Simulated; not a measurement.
## CuAs3 (built on the sites of a database entry of Sb3Au): a soft mode frozen in

Which phase does CuAs3 (built on the sites of a database entry of Sb3Au) fall into along its unstable mode, and how much energy does it gain?

Method: DFT PBEsol, scalar-relativistic, plane waves, PAW.

The structure was built from a prototype and need not be the compound's stable phase.

## 1. The starting structure

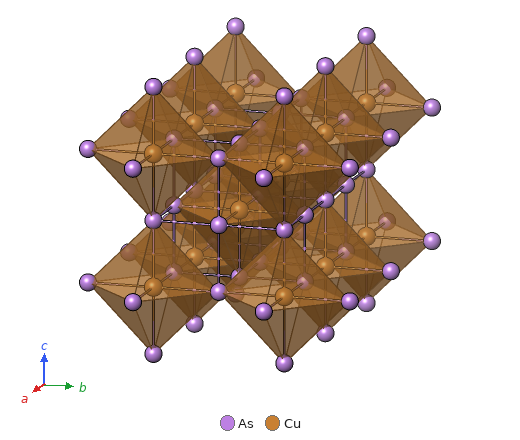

The starting structure, seen slightly off an axis (arsenic purple, copper orange). 2×1×1 cells are drawn. This picture shows the conventional cell, with its axes. Some periodic images of atoms are drawn too.

## 2. Phonons on a q mesh

The cell comes from relaxations at this level that are not shown. Stability and thermal properties need the whole zone. Linear response on a 2×2×2 q mesh gives force constants as far as a supercell of that size would.

input.yaml

```yaml
crystal:
  lattice:
    - [-2.5894909673, 2.5894909673, 2.5894909673]
    - [2.5894909673, -2.5894909673, 2.5894909673]
    - [2.5894909673, 2.5894909673, -2.5894909673]
  atoms:
    - { symbol: As, position: [0.0, 0.5, 0.5] }
    - { symbol: As, position: [0.5, 0.0, 0.5] }
    - { symbol: As, position: [0.5, 0.5, 0.0] }
    - { symbol: Cu, position: [0.0, 0.0, 0.0] }
kpoints:
  mp_grid: { grid: [10, 10, 10] }
hamiltonian:
  xc: pbesol
scf:
  occupations: { method: methfessel_paxton, width: 0.15 }
output:
  eigenvalues: true
phonons:
  method: dfpt
  qmesh: [2, 2, 2]
  temperatures: { t_max: 1000, t_step: 50 }
  qpath:
    path:
      - [[0.0, 0.0, 0.0], [0.5, -0.5, 0.5], [0.0, 0.0, 0.5], [0.0, 0.0, 0.0], [0.25, 0.25, 0.25], [0.5, -0.5, 0.5]]
      - [[0.25, 0.25, 0.25], [0.0, 0.0, 0.5]]
    npoints: 10
```

The run is started by

```sh
$ dft run input.yaml --threads 8 --pin off --max-ram 14336MiB --backend cpu --events-out ev --progress --plain --runs-dir out
```

Numbers of over 12 decimals in the logs are rounded to 6 here.

Output:

```text
Engine: dft, aarch64-unknown-linux-gnu
Pseudopotentials: kind: paw
Pseudopotential: As, paw, valence charge 15, recommended cutoff 420 eV (normal), As.paw
Pseudopotential: Cu, paw, valence charge 19, recommended cutoff 420 eV (normal), Cu.paw
Functional definition: PBEsol
  exchange = pbesol_x
  correlation = pbesol_c
Crystal: 4 atoms, lattice volume = 69.455 Å³
Basis set: ecut = 420 eV, 1409 PW (Γ), exchange–correlation on 60×60×60 points (8 copies of the dense FFT grid, shifted against one another)
Bands: 39, of which v1, the nominal top of the filled ones, is band 32 counted from 1 (31 counted from 0)
Symmetry: 48 space group operations
k-points: 47 of 1000
Non-local potential: As, projectors of the file, l = 0: 2, l = 1: 2, l = 2: 3, l = 3: 1
Non-local potential: Cu, projectors of the file, l = 0: 3, l = 1: 2, l = 2: 3, l = 3: 1
PAW form: soft (Blöchl's): semilocal exchange-correlation on the pseudo side does not see the compensation charge
PAW frozen core: As, regenerated for the run's functional, and the local potential with it (the file was generated under x = pbe(κ = 0.804, μ = 0.219515), c = pbe(β = 0.066725))
PAW frozen core: Cu, regenerated for the run's functional, and the local potential with it (the file was generated under x = pbe(κ = 0.804, μ = 0.219515), c = pbe(β = 0.066725))
PAW one-centre angular grid: As, 590 points (default); XC on 64 Gauss nodes
PAW one-centre angular grid: Cu, 590 points (default); XC on 64 Gauss nodes
Initial density: superposition of atomic densities (neutral atoms: chi_scale 0, normalization atom), corrected by the library's trained network
Initial wavefunctions: pseudopotential atomic-orbital guess
Functional: x = pbesol(κ = 0.804, μ = 0.123457), c = pbesol(β = 0.046)
SCF iter   1: F=—  HF=-21027.247525 eV  |F-HF|=—  |Δ(HF+E_count)|=         —  Δρ=7.31e-3  dr2=2.07e-2  ethr=1.77e-3  ⟨swp⟩=5.4  Hψ=6293  notcnv=0  defer=11
preconditioner: auto → Kerker (q_TF=auto, 2.691 Å⁻¹)  [metal: Δε(μ)=0.011 eV  Ē_g=9.381 eV  σ=0.150 eV  W_gap=0.06  n_scr=18 (ndim 8)  ℏωp=22.7 eV  f_vac=0.000  D(μ)=2.13/eV (n_scr^D=12)]
SCF iter   2: F=—  HF=-21027.243871 eV  |F-HF|=—  |Δ(HF+E_count)|=   3.65e-3  S|Δr|=    0.00e0  Δρ=1.14e-3  dr2=7.12e-4  ethr=3.23e-5  ⟨swp⟩=2.9  Hψ=3832  notcnv=0  defer=11
SCF iter   3: F=—  HF=-21027.243823 eV  |F-HF|=—  |Δ(HF+E_count)|=   4.82e-5  S|Δr|=    0.00e0  Δρ=9.85e-4  dr2=5.27e-4  ethr=1.11e-6  ⟨swp⟩=2.0  Hψ=1969  notcnv=0  defer=11
SCF iter   4: F=—  HF=-21027.243754 eV  |F-HF|=—  |Δ(HF+E_count)|=   6.97e-5  S|Δr|=    0.00e0  Δρ=1.66e-4  dr2=1.82e-5  ethr=8.23e-7  ⟨swp⟩=2.0  Hψ=1933  notcnv=0  defer=11
SCF iter   5: F=—  HF=-21027.243749 eV  |F-HF|=—  |Δ(HF+E_count)|=   4.17e-6  S|Δr|=    0.00e0  Δρ=8.01e-5  dr2=5.27e-6  ethr=2.85e-8  ⟨swp⟩=2.0  Hψ=3078  notcnv=0  defer=11
SCF iter   6: F=—  HF=-21027.243751 eV  |F-HF|=—  |Δ(HF+E_count)|=   1.16e-6  S|Δr|=    0.00e0  Δρ=3.33e-5  dr2=8.40e-7  ethr=8.23e-9  ⟨swp⟩=2.0  Hψ=3170  notcnv=0  defer=11
SCF iter   7: F=—  HF=-21027.243751 eV  |F-HF|=—  |Δ(HF+E_count)|=   1.25e-7  S|Δr|=    0.00e0  Δρ=8.38e-6  dr2=5.82e-8  ethr=1.31e-9  ⟨swp⟩=2.0  Hψ=3235  notcnv=0  defer=11
SCF iter   8: F=—  HF=-21027.243751 eV  |F-HF|=—  |Δ(HF+E_count)|=   3.18e-9  S|Δr|=    0.00e0  Δρ=1.45e-6  dr2=1.50e-9  ethr=9.10e-11  ⟨swp⟩=2.0  Hψ=3221  notcnv=0  defer=11
SCF iter   9: F=—  HF=-21027.243751 eV  |F-HF|=—  |Δ(HF+E_count)|=  8.73e-11  S|Δr|=    0.00e0  Δρ=3.13e-7  dr2=4.12e-11  ethr=2.34e-12  ⟨swp⟩=2.0  Hψ=3078  notcnv=0  defer=11
SCF iter  10: F=-21027.243751 eV  HF=-21027.243751 eV  |F-HF|=3.64e-12  |Δ(HF+E_count)|=  7.28e-12  S|Δr|=    0.00e0  Δρ=4.34e-8  dr2=1.85e-12  ethr=1.00e-12  ⟨swp⟩=8.6  Hψ=9005  notcnv=0
SCF 1 converged in 10 iterations: F = -21027.243751 eV  dr2 = 1.85e-12
  greatest PAW one-centre occupation: 1.000 electrons in one spin orbital (limit 2), on the Cu atom at site 3 (counted from 0), in its partial waves of l = 0
Initial density: read from a saved state, or passed on in memory by an earlier SCF of this step, an earlier step, the calling program or the single point that the run made first
iter 1 solved again at ethr=2.41e-8 eV; its pass at ethr=3.10e-3 eV (dr2=1.55e-5 eV) is discarded
SCF iter   1: F=—  HF=-21027.243750 eV  |F-HF|=—  |Δ(HF+E_count)|=         —  Δρ=1.64e-7  dr2=1.35e-11  ethr=2.41e-8  ⟨swp⟩=3.2  Hψ=11373  notcnv=0
eigensolver tolerance schedule: the retry pair's looser diagonalisation over-reported the residual by 1145617.55 of it (diagonalisation noise at an unbounded share of the residual, at the tolerance the schedule requests for it); recorded, not acted on — ethr = c·dr2/N_el stays at c = 1.0e-1
preconditioner: auto → Kerker (q_TF=auto, 2.691 Å⁻¹)  [metal: Δε(μ)=0.020 eV  Ē_g=9.406 eV  σ=0.150 eV  W_gap=0.11  n_scr=18 (ndim 8)  ℏωp=22.7 eV  f_vac=0.000  D(μ)=2.07/eV (n_scr^D=12)]
SCF iter   2: F=—  HF=-21027.243751 eV  |F-HF|=—  |Δ(HF+E_count)|=   9.90e-7  S|Δr|=    0.00e0  Δρ=1.06e-7  dr2=3.25e-12  ethr=1.00e-12  ⟨swp⟩=3.3  Hψ=8520  notcnv=0
SCF iter   3: F=-21027.243751 eV  HF=-21027.243751 eV  |F-HF|=0.00e0  |Δ(HF+E_count)|=  3.64e-12  S|Δr|=    0.00e0  Δρ=4.78e-8  dr2=1.05e-12  ethr=1.00e-12  ⟨swp⟩=1.3  Hψ=3907  notcnv=0
SCF 2 converged in 3 iterations: F = -21027.243751 eV  dr2 = 1.05e-12
phonons: the bands overlap, so this run is a metal and interpolates without the dipole-dipole term. If the crystal is really an insulator or semiconductor, its LO-TO splitting is missing
NSCF: frozen V_eff on 47 k-points
NSCF: frozen V_eff on 171 k-points
DFPT response loops at q = (0, 0, 0) (fractional): preconditioner auto → Kerker (q_TF=auto, 2.691 Å⁻¹) (partly filled bands, converged f_vac=0.000); β = 1.00, the filter's whole step (`scf.mixing.beta` (0.50) is not read by the response loops under this deck's `scf.mixing.preconditioner`; to damp them name `kerker` or `kerker_dos`, under which they read `scf.mixing.beta`, and type it under 1.00, their step now; both keys bind the ground state too); Broyden in place of MSR1
NSCF: frozen V_eff on 564 k-points
DFPT response loops at q = (0, 0, -0.5) (fractional): mixed as the last ones told, above
NSCF: frozen V_eff on 342 k-points
DFPT response loops at q = (-0.5, -0.5, -0.5) (fractional): mixed as the last ones told, above
SCF converged after 10 iterations
Stability not checked: this state was not tested for a lower state beside it, because cold or Methfessel-Paxton smearing, or corrected tetrahedra, fill the levels in a way that the test cannot read (fill_not_monotonic; see scf.lower_state_search)
Free energy (F): -21027.243751 eV
Harris-Foulkes:  -21027.243751 eV  (|F-HF|=3.64e-12)
Internal energy: -21027.241561 eV  (E = F + TS)
E sigma→0 (E₀):  -21027.243203 eV
Entropy (-TS):   -0.002189 eV (-0.547 meV/atom)
Fermi energy:    12.708496 eV
--- Per-component energies (eV) ---
  E_band       = -1035.433146
  E_kinetic    = 609.952146
  E_local      = -9216.782884  (includes V_loc(G=0)·N_el)
  E_nonlocal   = -1611.282800
  E_hartree    = 4647.422225
  E_xc         = -325.810245
  E_vxc        = -354.030155  (∫ρ·V_xc dr)
  E_paw        = -7006.296927  (= ΣΔE_a)
  E_vpaw       = 241.865831  (= ΣTr[D̂ρ^β])
  E_aug_tail   = 0.000301  (compensation charges beyond the density's cutoff)
  E_ewald      = -8127.548866
  E_core_change = 3.105488  (= ΣΔE_core)
  E_smearing   = -0.002189  (= −TS)
  E_closure    = 0.000000  (closes the sum)
  Σ components = -21027.243751   (vs F -21027.243751, Δ=0.00e0)
--- Band table (eV; the first three rows and the last of 47) ---
  k-point 0: bands = [... 28 lower, 10.0798, 10.0798, 10.8332, 10.8332, 10.8332, 13.5687, 16.4719, 16.4719, ... 3 higher]
  k-point 1: bands = [... 28 lower, 9.7522, 9.8744, 10.5644, 10.7360, 11.3435, 14.1218, 16.7047, 16.7310, ... 3 higher]
  k-point 2: bands = [... 28 lower, 9.9107, 10.0508, 10.4997, 10.5723, 12.2816, 15.0927, 17.0217, 17.2408, ... 3 higher]
  k-point 46: bands = [... 28 lower, 9.9706, 9.9706, 12.7150, 12.7150, 12.7150, 15.1968, 20.1738, 20.1738, ... 3 higher]
--- Phonons (Γ-DFPT): 3 representative perturbations + reference (Σ response iterations 9) ---
  ASR residual: 1.937e-5 → 0.000e0 eV/Å²; symmetrization residual: 1.990e-5 eV/Å²
  ASR residual per site (eV/Å²): 1.94e-5 1.94e-5 1.94e-5 7.23e-6
  Γ frequencies (cm⁻¹): -51.01 -51.01 -51.01 0.00 0.00 0.00 91.53 91.53 91.53 149.85 149.85 149.85
--- Phonons (arbitrary-q DFPT): 3 irreducible q on the 2×2×2 mesh ---
  q = [0.0000, 0.0000, 0.0000] (star 1, of the zone-centre solve; hermiticity 1.07e-5, symmetrization 1.02e-11): -51.01 -51.01 -51.01 -0.00 -0.00 0.00 91.53 91.53 91.53 149.85 149.85 149.85
  q = [0.0000, 0.0000, -0.5000] (star 6, 7 solved perturbations in 1752 linear systems a pass and spin channel, the states on 282 of 1000 k-point pairs; hermiticity 3.46e-6, symmetrization 7.15e-12): -119.13 -43.96 62.42 80.31 85.42 131.35 133.26 143.36 154.83 174.91 178.08 181.99
  q = [-0.5000, -0.5000, -0.5000] (star 1, 3 solved perturbations in 375 linear systems a pass and spin channel, the states on 171 of 1000 k-point pairs; hermiticity 6.61e-6, symmetrization 9.15e-12): -23.33 -23.33 -23.33 44.08 44.08 44.08 87.07 87.07 87.07 158.98 158.98 158.98
  sum rule: each row above includes the acoustic sum rule's correction from the zone centre's row sums; it moved no ω² by more than (0.27 cm⁻¹)²
  mesh force constants: q→R imaginary residual 9.02e-18; ASR residual 1.937e-5 → 0.000e0 eV/Å²; symmetrization residual 6.217e-15 eV/Å²
  interpolated dispersion: 62 rows × 12 modes
  density of states and harmonic sums: on the 18×18×18 q-mesh, interpolated from the force constants of a 2×2×2 supercell (no non-analytic term)
  largest difference from the sums on the solved wave vectors: F 2.93e-1 eV, S 3.95e-4 and C_V 1.06e-4 eV/K
  zero-point energy: 0.076085 eV/cell   skipped modes (ω ≤ 0): 283, of them read as no rigid motion or as one in doubt: 280 (1.434e0 modes/cell left out, lowest -119.13 cm⁻¹)   left out of the sums: 1.20e-1 of the cell's modes: C_V's classical limit lies that fraction below 3 k_B per atom; for a crystal, a wire or a layer, F and S can be off by more, and a phonons.interpolated_qmesh denser along its periods is the remedy for the sampling
```

It took 1.7 min on 8 threads of Arm Neoverse V2, shared host; peak memory 2.1 GiB.

This step gave:

| Quantity | Value |
| --- | --- |
| volume per atom | 17.36 Å³ |
| gap on the k-mesh | 0 eV |
| sum-rule residual before enforcement | 1.94e-5 eV/Å² |
| lowest frequency on the path | -119.1 cm⁻¹ |
| point group | m-3m |
| highest frequency on the path or at a solved wavevector | 188.9 cm⁻¹ |
| highest optical mode at the zone centre (no LO-TO term) | 149.8 cm⁻¹ |
| lowest optical zone-centre mode | -51.01 cm⁻¹ |
| lowest mode on the q mesh (acoustic modes at Γ apart) | -119.1 cm⁻¹ |

Frequencies (cm⁻¹) solved at each irreducible wavevector; negative means imaginary. Frequencies by wavevector, by row:

```tsv
q in reciprocal lattice units	star	mode 1	mode 2	mode 3	mode 4	mode 10	mode 11	mode 12
0 0 0	1	-51	-51	-51	0	149.8	149.8	149.8
0 0 -0.5	6	-119.1	-44	62.4	80.3	174.9	178.1	182
-0.5 -0.5 -0.5	1	-23.3	-23.3	-23.3	44.1	159	159	159
```

Interpolated from a 2×2×2 q mesh, rough between the solved points. The phonon branches at the labelled points (cm⁻¹):

```tsv
point	branch 1	branch 2	branch 3	branch 4	branch 9	branch 10	branch 11	branch 12
Γ	-51	-51	-51	0	92	150	150	150
H	-23	-23	-23	44	87	159	159	159
N	-119	-44	62	80	155	175	178	182
Γ	-51	-51	-51	0	92	150	150	150
P	-12	-12	104	129	147	175	175	175
H	-23	-23	-23	44	87	159	159	159
jump to P	-12	-12	104	129	147	175	175	175
N	-119	-44	62	80	155	175	178	182
```

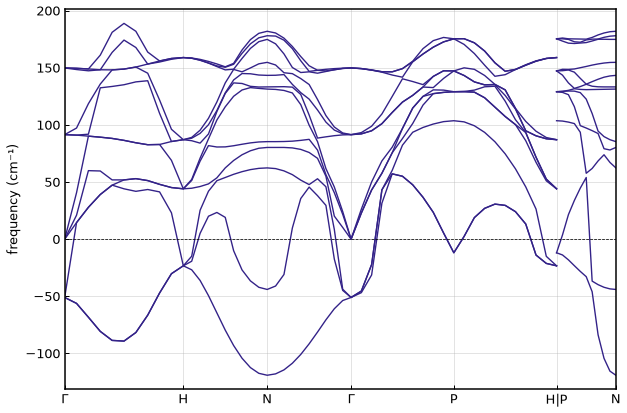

Phonon branches along the path.

Symmetry leaves 3 wavevectors to solve. The lowest mode among them, the acoustic zeros apart, lies at q = (0, 0, -0.5) and is imaginary, 119.1i cm⁻¹, so the energy falls along it.

## 3. The mode frozen in, largest atomic shift 0 Å

The mode followed lies at Γ with frequency 51.0i cm⁻¹ and is 3-fold degenerate, one of the unstable modes though not the softest. At small amplitude the distorted cell has space group no. 155 by a symmetry search on the positions. The undistorted cell that holds it gives the zero of energy on the same k mesh.

input.yaml, the sections that differ from step 2:

```yaml
output:
  forces: true
  stress: true
  eigenvalues: true
# crystal, kpoints, hamiltonian, scf: as in step 2
# phonons: removed
```

Output:

```text
[...]
Crystal: 4 atoms, lattice volume = 69.455 Å³
Basis set: ecut = 420 eV, 1409 PW (Γ), exchange–correlation on 60×60×60 points (8 copies of the dense FFT grid, shifted against one another)
Bands: 39, of which v1, the nominal top of the filled ones, is band 32 counted from 1 (31 counted from 0)
Symmetry: 48 space group operations
[...]
k-points: 47 of 1000
[...]
k-point 0: bands = [... 28 lower, 10.0798, 10.0798, 10.8332, 10.8332, 10.8332, 13.5688, 16.4719, 16.4719, ... 3 higher]
  k-point 1: bands = [... 28 lower, 9.7522, 9.8745, 10.5644, 10.7360, 11.3435, 14.1219, 16.7047, 16.7310, ... 3 higher]
  k-point 2: bands = [... 28 lower, 9.9107, 10.0508, 10.4998, 10.5724, 12.2816, 15.0928, 17.0218, 17.2409, ... 3 higher]
  k-point 46: bands = [... 28 lower, 9.9706, 9.9706, 12.7151, 12.7151, 12.7151, 15.1969, 20.1738, 20.1738, ... 3 higher]
[key lines of the parts left out:]
SCF converged after 7 iterations
Free energy (F): -21027.243751 eV
Fermi energy:    12.708551 eV
P = ⅓ Tr σ = 0.0046 GPa (0.046 kbar)
```

Wall time 1.1 s (8 threads); peak memory 0.49 GiB.

This step gave:

| Item | Value |
| --- | --- |
| pressure | 0.004579 GPa |
| energy from the undistorted cell | 0 meV/atom |

The run ends at a pressure of 0.00 GPa.

## 4. The mode frozen in, largest atomic shift 0.04 Å

The atoms are moved along the unstable eigenvector, the largest shift by 0.04 Å, with the cell fixed.

input.yaml, the sections that differ from step 3:

```yaml
crystal:
  lattice:
    - [-2.5894909673, 2.5894909673, 2.5894909673]
    - [2.5894909673, -2.5894909673, 2.5894909673]
    - [2.5894909673, 2.5894909673, -2.5894909673]
  atoms:
    - { symbol: As, position: [0.0, 0.4945386426, 0.5054613574] }
    - { symbol: As, position: [0.5054613574, 0.0109227148, 0.5054613574] }
    - { symbol: As, position: [0.4945386426, 0.4945386426, -0.0109227148] }
    - { symbol: Cu, position: [0.0, 0.0, 0.0] }
# kpoints, hamiltonian, scf, output: as in step 3
```

Output:

```text
[...]
Crystal: 4 atoms, lattice volume = 69.455 Å³
Basis set: ecut = 420 eV, 1409 PW (Γ), exchange–correlation on 60×60×60 points (8 copies of the dense FFT grid, shifted against one another)
Bands: 39, of which v1, the nominal top of the filled ones, is band 32 counted from 1 (31 counted from 0)
Symmetry: 6 space group operations
[...]
k-points: 116 of 1000 (time reversal used)
[...]
k-point 0: bands = [... 28 lower, 10.0807, 10.0807, 10.8303, 10.8303, 10.8343, 13.5716, 16.4573, 16.4573, ... 3 higher]
  k-point 1: bands = [... 28 lower, 9.7565, 9.8827, 10.5683, 10.7344, 11.3439, 14.1187, 16.6798, 16.7147, ... 3 higher]
  k-point 2: bands = [... 28 lower, 9.9047, 10.0431, 10.4988, 10.5894, 12.2824, 15.0810, 17.0166, 17.1587, ... 3 higher]
  k-point 115: bands = [... 28 lower, 9.9660, 9.9660, 12.7039, 12.7245, 12.7245, 15.1970, 20.0025, 20.1183, ... 3 higher]
[key lines of the parts left out:]
SCF converged after 7 iterations
Free energy (F): -21027.245457 eV
Fermi energy:    12.693628 eV
P = ⅓ Tr σ = 0.3627 GPa (3.627 kbar)
```

The job ended after 3.7 s (8 threads; peak memory 0.56 GiB).

This step gave:

```
pressure                         : 0.3627 GPa
energy from the undistorted cell : -0.484 meV/atom
```

The energy, extrapolated to zero smearing, is -0.48 meV/atom against the undistorted cell.

The run ends at a pressure of 0.36 GPa, with forces up to 0.018 eV/Å.

## 5. Energy along the mode, all amplitudes (two of the runs are shown above)

An imaginary frequency means negative curvature, so the energy should fall and then rise again as anharmonic terms take over.

This step gave:

```
depth at the lowest point sampled  : 0.484 meV/atom
largest atomic shift at that point : 0.04 Å
```

The energy from the parent by largest atomic shift:

```tsv
largest atomic shift (Å)	energy from the parent (meV/atom)
0.0000	0
0.0400	-0.484
0.0800	1.11
0.1400	21.5
```

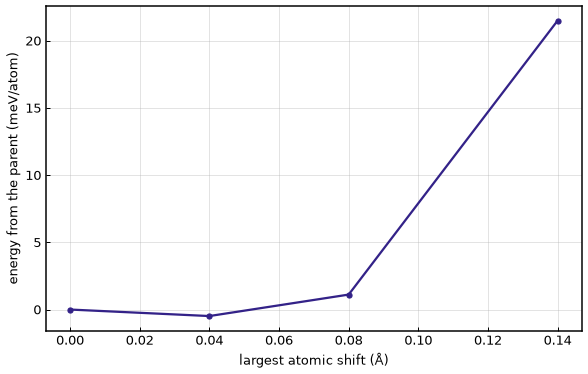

Energy from the parent, plotted against largest atomic shift.

Displacement at unit largest shift by atom:

```tsv
atom	x (Å)	y (Å)	z (Å)	size
As1	0.000	0.707	-0.707	1.000
As2	0.707	0.000	0.707	1.000
As3	-0.707	-0.707	0.000	1.000
Cu4	0.000	0.000	0.000	0.000
```

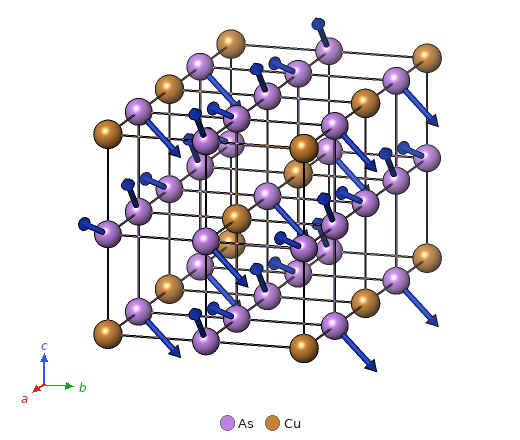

Displacement at unit largest shift as arrows, the longest 1.000 Å. 2×1×1 conventional cells are drawn. Some periodic images of atoms are drawn too.

The lowest of the steps tried is at 0.04 Å, 0.484 meV/atom below the parent; the bottom of the well need not coincide with a step.

(Continued in part 2 of 2.)

[Logs are printed without paths, hosts, clocks, repeated set-up lines and the standing remarks that a program may print on its own settings, such as how far it seeks lower states.]

[Hosts, paths, dates, database ids (printed as entryN), source tags and the programs' standing remarks are cut or masked in the printed files.]
